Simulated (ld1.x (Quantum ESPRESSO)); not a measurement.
# Tm: pseudopotential generation

System: thulium (Tm, Z = 69), core [Kr] 4d10, reference valence 4f13 5s2 5p6 5d0 6s2 6p0, valence charge 23.
Method: PAW potential, revPBE, scalar-relativistic, made with ld1.x (Quantum ESPRESSO) 7.5.

**The input**
```
 &input
   title='Tm', zed=69., rel=1, dft='REVPBE', iswitch=3,
   config='[Xe] 4f13 5d0 6s2 6p0',
   nld=4, rlderiv=4.20, eminld=-6.0, emaxld=5.0, deld=0.02
 /
 &inputp
   pseudotype=3, lpaw=.true., tm=.true., lloc=-2, rcloc=0.80,
   nlcc=.true., rcore=0.66,
   which_augfun='BESSEL', rmatch_augfun=0.50,
   file_pseudopw='Tm.UPF', file_wfcaegen='ae.wfc', file_wfcncgen='nc.wfc', file_beta='beta', file_chi='chi', file_wfcusgen='us.wfc'
 /
8
5S  1  0   2.00   0.00  1.90  2.35  0.0
6S  2  0   2.00   0.00  1.90  2.35  0.0
5P  2  1   6.00   0.00  2.15  2.70  0.0
6P  3  1   0.00   0.00  2.15  2.70  0.0
5D  3  2   0.00   0.00  3.05  3.85  0.0
5D  3  2   0.00   0.90  3.05  3.85  0.0
4F  4  3  13.00   0.00  0.55  0.65  0.0
4F  4  3   0.00   1.20  0.55  0.65  0.0
 &test
   configts(1)='4f13 5s2 5p6 5d0 6s2 6p0'
 /
```

**Input of the test run**
```
 &input
   title='Tm', zed=69., rel=1, dft='REVPBE', iswitch=2,
   config='[Xe] 4f13 5d0 6s2 6p0'
 /
 &test
   file_pseudo='Tm.UPF', nconf=8,
   configts(1)='4f13 5s2 5p6 5d0 6s2 6p0',
   configts(2)='4f13 5s2 5p6 5d0 6s1 6p0',
   configts(3)='4f13 5s2 5p6 5d0 6s0 6p0',
   configts(4)='4f12 5s2 5p6 5d0 6s0 6p0',
   configts(5)='4f14 5s2 5p6 5d0 6s0 6p0',
   configts(6)='4f13 5s2 5p6 5d0 6s0 6p2',
   configts(7)='4f13 5s2 5p6 5d0 6s1.5 6p0',
   configts(8)='4f12 5s2 5p6 5d1 6s2 6p0'
 /
```

Hardware: 1 CPU thread, shared host.

Run as:
```bash
ld1.x < Tm.in > Tm.out
```

**The program's output**
```
     Program LD1 v.7.5
     --------------------------- All-electron run ----------------------------

     Tm
     scalar relativistic calculation

     atomic number is 69.00
     dft =REVPBE   lsd =0 sic =0 latt =0  beta=0.20 tr2=1.0E-14
     Exchange-correlation= REVPBE
                           (   1   4   4   4   0   0   0)
     mesh =1269 r(mesh) = 101.07810 a.u. xmin = -7.00 dx = 0.01250
     1 Ry =  13.60569312 eV, c = 137.03599908

     n l     nl                  e(Ry)          e(Ha)          e(eV)
     1 0     1S 1( 2.00)     -4357.9875     -2178.9937    -59293.4399
     2 0     2S 1( 2.00)      -735.2566      -367.6283    -10003.6751
     2 1     2P 1( 6.00)      -649.0823      -324.5411     -8831.2145
     3 0     3S 1( 2.00)      -165.2475       -82.6238     -2248.3069
     3 1     3P 1( 6.00)      -139.1592       -69.5796     -1893.3578
     4 0     4S 1( 2.00)       -32.5539       -16.2770      -442.9184
     4 1     4P 1( 6.00)       -23.9844       -11.9922      -326.3250
     3 2     3D 1(10.00)      -106.9902       -53.4951     -1455.6761
     5 0     5S 1( 2.00)        -3.9226        -1.9613       -53.3699
     5 1     5P 1( 6.00)        -1.9766        -0.9883       -26.8931
     4 2     4D 1(10.00)       -12.6125        -6.3063      -171.6023
     4 3     4F 1(13.00)        -0.2251        -0.1126        -3.0632
     5 2     5D 1( 0.00)        -0.0547        -0.0273        -0.7439
     6 0     6S 1( 2.00)        -0.2808        -0.1404        -3.8205
     6 1     6P 1( 0.00)        -0.0821        -0.0411        -1.1173

     final scf error:  9.6E-15 reached in  35 iterations

     Etot =  -27135.592681 Ry,  -13567.796341 Ha, -369198.546731 eV

     Ekin =   29499.060264 Ry,   14749.530132 Ha,  401355.161369 eV
     Encl =  -66699.617581 Ry,  -33349.808791 Ha, -907494.528230 eV
     Eh   =   10635.898311 Ry,    5317.949156 Ha,  144708.768511 eV
     Exc  =    -570.933675 Ry,    -285.466838 Ha,   -7767.948381 eV

     normalization and overlap integrals

     s(1S/1S) =  1.000000  <r> =   0.0200  <r2> =    0.0005  r(max) =   0.0126
     s(2S/2S) =  1.000000  <r> =   0.0849  <r2> =    0.0085  r(max) =   0.0718
     s(2P/2P) =  1.000000  <r> =   0.0754  <r2> =    0.0069  r(max) =   0.0588
     s(3S/3S) =  1.000000  <r> =   0.2209  <r2> =    0.0558  r(max) =   0.2026
     s(3P/3P) =  1.000000  <r> =   0.2203  <r2> =    0.0562  r(max) =   0.2001
     s(4S/4S) =  1.000000  <r> =   0.4978  <r2> =    0.2798  r(max) =   0.4623
     s(4P/4P) =  1.000000  <r> =   0.5284  <r2> =    0.3178  r(max) =   0.4860
     s(3D/3D) =  1.000000  <r> =   0.1999  <r2> =    0.0469  r(max) =   0.1638
     s(5S/5S) =  1.000000  <r> =   1.2303  <r2> =    1.7069  r(max) =   1.0952
     s(5P/5P) =  1.000000  <r> =   1.4723  <r2> =    2.4768  r(max) =   1.2566
     s(4D/4D) =  1.000000  <r> =   0.5716  <r2> =    0.3795  r(max) =   0.4983
     s(4F/4F) =  1.000001  <r> =   0.8108  <r2> =    0.9279  r(max) =   0.4983
     s(5D/5D) =  1.000000  <r> =   3.8915  <r2> =   20.4152  r(max) =   2.0978
     s(6S/6S) =  1.000000  <r> =   3.9953  <r2> =   18.2642  r(max) =   3.3733
     s(6P/6P) =  1.000000  <r> =   5.9836  <r2> =   41.7703  r(max) =   4.6688

     ------------------------ End of All-electron run ------------------------

     --------------------- Generating PAW atomic setup --------------------

      Generating local potential from pseudized AE potential:
      Matching radius rcloc =   0.8000
      Enforcing V''(0)=0 (lloc=-2)

      Local pseudo, rcloc= 0.791 Estimated cut-off energy=    50.47 Ry

      Computing core charge for nlcc:

       r > 0.66 : true rho core
       r < 0.66 : rho core = a sin(br)/r    a=  72.97  b=   3.87

      Integrated core pseudo-charge :  17.74
      Wfc-us  5S rcutus= 2.377  Estimated cut-off energy=    10.17 Ry
      Wfc-us  6S rcutus= 2.377  Estimated cut-off energy=    20.72 Ry
      Wfc-us  5P rcutus= 2.694  Estimated cut-off energy=    12.00 Ry
      Wfc-us  6P rcutus= 2.694  Estimated cut-off energy=    22.50 Ry
      Wfc-us  5D rcutus= 3.822  Estimated cut-off energy=     7.76 Ry
      Wfc-us  5D rcutus= 3.822  Estimated cut-off energy=     6.92 Ry
      Wfc-us  4F rcutus= 0.648  Estimated cut-off energy=   368.07 Ry
      Wfc-us  4F rcutus= 0.648  Estimated cut-off energy=   372.66 Ry

     Required augmentation: BESSEL   radius:    0.500000
     Suggested rho cutoff for augmentation: 607.32 Ry

     Estimated PAW energy = -947.235959 Ryd

     The PAW screened D coefficients
     8.91627     9.72100     0.00000     0.00000     0.00000     0.00000
     0.00000     0.00000
     9.72100     8.39890     0.00000     0.00000     0.00000     0.00000
     0.00000     0.00000
     0.00000     0.00000     0.12504     1.58530     0.00000     0.00000
     0.00000     0.00000
     0.00000     0.00000     1.58530     1.43107     0.00000     0.00000
     0.00000     0.00000
     0.00000     0.00000     0.00000     0.00000    -0.05356     0.02539
     0.00000     0.00000
     0.00000     0.00000     0.00000     0.00000     0.02539     0.16641
     0.00000     0.00000
     0.00000     0.00000     0.00000     0.00000     0.00000     0.00000
   -11.17900    -8.17762
     0.00000     0.00000     0.00000     0.00000     0.00000     0.00000
    -8.17762    -5.97983

     The PAW descreened D coefficients (US)
    12.24846   -15.59688     0.00000     0.00000     0.00000     0.00000
     0.00000     0.00000
   -15.59688   -14.62690     0.00000     0.00000     0.00000     0.00000
     0.00000     0.00000
     0.00000     0.00000    31.66222   -10.13675     0.00000     0.00000
     0.00000     0.00000
     0.00000     0.00000   -10.13675   -11.69284     0.00000     0.00000
     0.00000     0.00000
     0.00000     0.00000     0.00000     0.00000    17.52006    17.39295
     0.00000     0.00000
     0.00000     0.00000     0.00000     0.00000    17.39295    13.74555
     0.00000     0.00000
     0.00000     0.00000     0.00000     0.00000     0.00000     0.00000
    -1.85579    -1.32297
     0.00000     0.00000     0.00000     0.00000     0.00000     0.00000
    -1.32297    -0.86505

     ------------------- End of pseudopotential generation -------------------

     --------------------------- All-electron run ----------------------------

     Tm
     scalar relativistic calculation

     atomic number is 69.00
     dft = SLA  PW   REVX PBC   lsd =0 sic =0 latt =0  beta=0.20 tr2=1.0E-14
     Exchange-correlation=  SLA  PW   REVX PBC
                           (   1   4   4   4   0   0   0)
     mesh =1269 r(mesh) = 101.07810 a.u. xmin = -7.00 dx = 0.01250
     1 Ry =  13.60569312 eV, c = 137.03599908

     n l     nl                  e(Ry)          e(Ha)          e(eV)
     1 0     1S 1( 2.00)     -4357.9875     -2178.9937    -59293.4399
     2 0     2S 1( 2.00)      -735.2566      -367.6283    -10003.6751
     2 1     2P 1( 6.00)      -649.0823      -324.5411     -8831.2145
     3 0     3S 1( 2.00)      -165.2475       -82.6238     -2248.3069
     3 1     3P 1( 6.00)      -139.1592       -69.5796     -1893.3578
     4 0     4S 1( 2.00)       -32.5539       -16.2770      -442.9184
     4 1     4P 1( 6.00)       -23.9844       -11.9922      -326.3250
     3 2     3D 1(10.00)      -106.9902       -53.4951     -1455.6761
     5 0     5S 1( 2.00)        -3.9226        -1.9613       -53.3699
     5 1     5P 1( 6.00)        -1.9766        -0.9883       -26.8931
     4 2     4D 1(10.00)       -12.6125        -6.3063      -171.6023
     4 3     4F 1(13.00)        -0.2251        -0.1126        -3.0632
     5 2     5D 1( 0.00)        -0.0547        -0.0273        -0.7439
     6 0     6S 1( 2.00)        -0.2808        -0.1404        -3.8205
     6 1     6P 1( 0.00)        -0.0821        -0.0411        -1.1173

     final scf error:  9.6E-15 reached in  35 iterations

     Etot =  -27135.592681 Ry,  -13567.796341 Ha, -369198.546731 eV

     Ekin =   29499.060264 Ry,   14749.530132 Ha,  401355.161369 eV
     Encl =  -66699.617581 Ry,  -33349.808791 Ha, -907494.528230 eV
     Eh   =   10635.898311 Ry,    5317.949156 Ha,  144708.768511 eV
     Exc  =    -570.933675 Ry,    -285.466838 Ha,   -7767.948381 eV

     normalization and overlap integrals

     s(1S/1S) =  1.000000  <r> =   0.0200  <r2> =    0.0005  r(max) =   0.0126
     s(2S/2S) =  1.000000  <r> =   0.0849  <r2> =    0.0085  r(max) =   0.0718
     s(2P/2P) =  1.000000  <r> =   0.0754  <r2> =    0.0069  r(max) =   0.0588
     s(3S/3S) =  1.000000  <r> =   0.2209  <r2> =    0.0558  r(max) =   0.2026
     s(3P/3P) =  1.000000  <r> =   0.2203  <r2> =    0.0562  r(max) =   0.2001
     s(4S/4S) =  1.000000  <r> =   0.4978  <r2> =    0.2798  r(max) =   0.4623
     s(4P/4P) =  1.000000  <r> =   0.5284  <r2> =    0.3178  r(max) =   0.4860
     s(3D/3D) =  1.000000  <r> =   0.1999  <r2> =    0.0469  r(max) =   0.1638
     s(5S/5S) =  1.000000  <r> =   1.2303  <r2> =    1.7069  r(max) =   1.0952
     s(5P/5P) =  1.000000  <r> =   1.4723  <r2> =    2.4768  r(max) =   1.2566
     s(4D/4D) =  1.000000  <r> =   0.5716  <r2> =    0.3795  r(max) =   0.4983
     s(4F/4F) =  1.000001  <r> =   0.8108  <r2> =    0.9279  r(max) =   0.4983
     s(5D/5D) =  1.000000  <r> =   3.8915  <r2> =   20.4152  r(max) =   2.0978
     s(6S/6S) =  1.000000  <r> =   3.9953  <r2> =   18.2642  r(max) =   3.3733
     s(6P/6P) =  1.000000  <r> =   5.9836  <r2> =   41.7703  r(max) =   4.6688

     ------------------------ End of All-electron run ------------------------

     Computing logarithmic derivative in   4.19823
     Computing logarithmic derivative in   4.19823
     Computing the partial wave expansion
     R is outside the sphere for l=    0 j= 0.00
     R is outside the sphere for l=    0 j= 0.00
     R is outside the sphere for l=    1 j= 0.00
     R is outside the sphere for l=    1 j= 0.00
     R is outside the sphere for l=    2 j= 0.00
     R is outside the sphere for l=    2 j= 0.00
     R is outside the sphere for l=    3 j= 0.00
     R is outside the sphere for l=    3 j= 0.00

     ---------------------- Testing the pseudopotential ----------------------

     Tm
     scalar relativistic calculation

     atomic number is 69.00   valence charge is 23.00
     dft = SLA  PW   REVX PBC   lsd =0 sic =0 latt =0  beta=0.20 tr2=1.0E-14
     mesh =1269 r(mesh) = 101.07810 xmin = -7.00 dx = 0.01250

     n l     nl             e AE (Ry)        e PS (Ry)    De AE-PS (Ry)
     4 3     4F   1(13.00)       -0.22514       -0.22538        0.00024
     1 0     5S   1( 2.00)       -3.92261       -3.92301        0.00040
     2 1     5P   1( 6.00)       -1.97661       -1.97699        0.00038
     3 2     5D   1( 0.00)       -0.05467       -0.05486        0.00018
     2 0     6S   1( 2.00)       -0.28080       -0.28090        0.00010
     3 1     6P   1( 0.00)       -0.08212       -0.08216        0.00005

     eps = 5.5E-15  iter = 18

     Etot =  -27135.592681 Ry,  -13567.796341 Ha, -369198.546731 eV
     Etotps =  -947.233531 Ry,    -473.616766 Ha,  -12887.768744 eV

     Ekin =     801.301755 Ry,     400.650877 Ha,   10902.265771 eV
     Encl =   -1601.857869 Ry,    -800.928935 Ha,  -21794.386598 eV
     Ehrt =     424.255746 Ry,     212.127873 Ha,    5772.293482 eV
     Ecxc =    -570.933162 Ry,    -285.466581 Ha,   -7767.941399 eV
     (Ecc =     -57.099589 Ry,     -28.549795 Ha,    -776.879486 eV)

     ---------------------- End of pseudopotential test ----------------------
```

**Output of the test run (extracts)**
```
     ---------------------- Testing the pseudopotential ----------------------

     Tm
     scalar relativistic calculation

     atomic number is 69.00   valence charge is 23.00
     dft =SLA  PW   REVX PBC   lsd =0 sic =0 latt =0  beta=0.20 tr2=1.0E-14
     mesh =1269 r(mesh) = 101.07810 xmin = -7.00 dx = 0.01250

     n l     nl             e AE (Ry)        e PS (Ry)    De AE-PS (Ry)
     4 3     4F   1(13.00)       -0.22514       -0.22538        0.00024
     1 0     5S   1( 2.00)       -3.92261       -3.92301        0.00040
     2 1     5P   1( 6.00)       -1.97661       -1.97699        0.00038
     3 2     5D   1( 0.00)       -0.05467       -0.05486        0.00018
     2 0     6S   1( 2.00)       -0.28080       -0.28090        0.00010
     3 1     6P   1( 0.00)       -0.08212       -0.08216        0.00005

     eps = 5.4E-15  iter = 18

     Etot =  -27135.592681 Ry,  -13567.796341 Ha, -369198.546731 eV
     Etotps =  -947.233531 Ry,    -473.616766 Ha,  -12887.768744 eV

     Ekin =     801.301755 Ry,     400.650877 Ha,   10902.265772 eV
     Encl =   -1601.857869 Ry,    -800.928935 Ha,  -21794.386597 eV
     Ehrt =     424.255746 Ry,     212.127873 Ha,    5772.293481 eV
     Ecxc =    -570.933162 Ry,    -285.466581 Ha,   -7767.941399 eV
     (Ecc =     -57.099589 Ry,     -28.549795 Ha,    -776.879486 eV)

     ---------------------- End of pseudopotential test ----------------------

     ---------------------- Testing the pseudopotential ----------------------

     Tm
     scalar relativistic calculation

     atomic number is 69.00   valence charge is 23.00
     dft =SLA  PW   REVX PBC   lsd =0 sic =0 latt =0  beta=0.20 tr2=1.0E-14
     mesh =1269 r(mesh) = 101.07810 xmin = -7.00 dx = 0.01250

     n l     nl             e AE (Ry)        e PS (Ry)    De AE-PS (Ry)
     4 3     4F   1(13.00)       -0.71184       -0.70989       -0.00195
     1 0     5S   1( 2.00)       -4.41485       -4.41385       -0.00101
     2 1     5P   1( 6.00)       -2.46808       -2.46155       -0.00653  !
     3 2     5D   1( 0.00)       -0.47453       -0.46364       -0.01088  !
     2 0     6S   1( 1.00)       -0.66386       -0.66675        0.00289
     3 1     6P   1( 0.00)       -0.40008       -0.40008        0.00000

     eps = 3.9E-15  iter = 44

     Etot =  -27135.124702 Ry,  -13567.562351 Ha, -369192.179543 eV
     Etotps =  -946.764168 Ry,    -473.382084 Ha,  -12881.382734 eV
     dEtot_ae =       0.467980 Ry
     dEtot_ps =       0.469363 Ry,   Delta E=      -0.001383 Ry

     Ekin =     801.334637 Ry,     400.667319 Ha,   10902.713166 eV
     Encl =   -1590.841222 Ry,    -795.420611 Ha,  -21644.497468 eV
     Ehrt =     413.397801 Ry,     206.698901 Ha,    5624.563619 eV
     Ecxc =    -570.655385 Ry,    -285.327693 Ha,   -7764.162051 eV
     (Ecc =     -57.099589 Ry,     -28.549795 Ha,    -776.879486 eV)

     ---------------------- End of pseudopotential test ----------------------
```

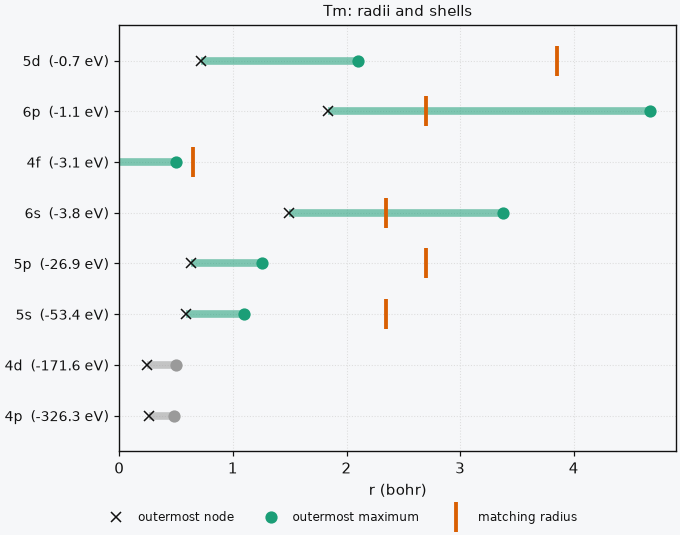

*Outer shells of the all-electron reference atom: each bar runs from the outermost node (or the nucleus) to the outermost maximum of u(r); the tick is the radius chosen for the pseudo-wave. Shells without a tick have no pseudo-wave of their own. Levels, nodes and maxima are from ld1.x, scalar-relativistic.*

- Radii against the shells: 5s: 2.35 bohr, outside the maximum; 5p: 2.70 bohr, outside the maximum; 6s: 2.35 bohr, between node and maximum; 4f: 0.65 bohr, outside the maximum; 6p: 2.70 bohr, between node and maximum; 5d: 3.85 bohr, outside the maximum. The s and p channels couldn't be tested for ghost states or cutoffs, since the overlap operator isn't positive definite there.

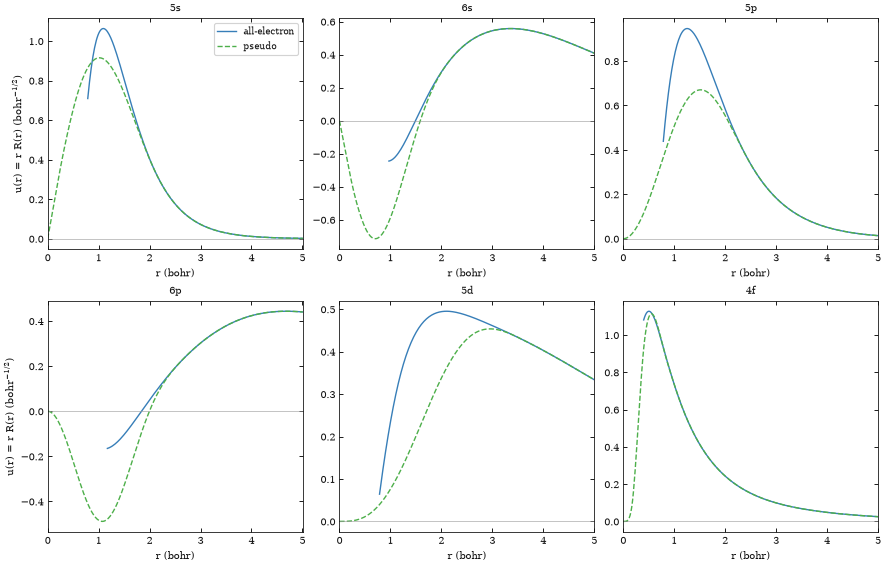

*Partial waves u(r) = r R(r), all-electron (solid) and pseudo (dashed). The innermost oscillations of some all-electron curves aren't drawn. Reference configuration 4f13 5s2 5p6 5d0 6s2 6p0.*

- Matching radii: 5s at 2.35 bohr; 6s at 2.35 bohr; 5p at 2.70 bohr; 6p at 2.70 bohr; 5d at 3.85 bohr; 4f at 0.65 bohr. The curves merge smoothly, so the plot gives these only roughly.
- Nodes of the pseudo-waves: 5s has no node; 6s has a node at about 1.6 bohr; 5p has no node; 6p has a node at about 2.0 bohr; 5d has no node; 4f has no node. A node in 6s and 6p is allowed, since a lower shell of the same l is also in the valence. The potential isn't sound: its overlap operator has a negative eigenvalue, -1.1.

**Summary**

- outcome: generated, but the overlap operator is not positive, so unusable
- configuration tests: test run stopped at test 2 of 7 (negative rho)
- lowest eigenvalue of the overlap operator S in a Bessel basis (separate test): -1.1 (p channel); it is negative, so in a basis up to 400 Ry S is not positive definite
- largest excitation error among the tests solved: -19 meV (all-electron minus pseudo) for 4f13 5s2 5p6 5d0 6s1 6p0
- range over which the phases arctan(r u′/u) at the test radius agree within 0.05 rad (a looser test near the poles than one of phase shifts): p: not judged, since its reference level lies on a steep step; d: up to about 1.8 Ry; f: over the whole range computed; s: not judged
- wall time: 2.9 s

**Notes**

The scattering phases part by more than π/2 and stay apart in p from about 0.0 Ry: a level there is either far displaced or one that only the pseudo-atom has. The s and p channels couldn't be tested for ghost states or cutoffs, since the overlap operator isn't positive definite there.
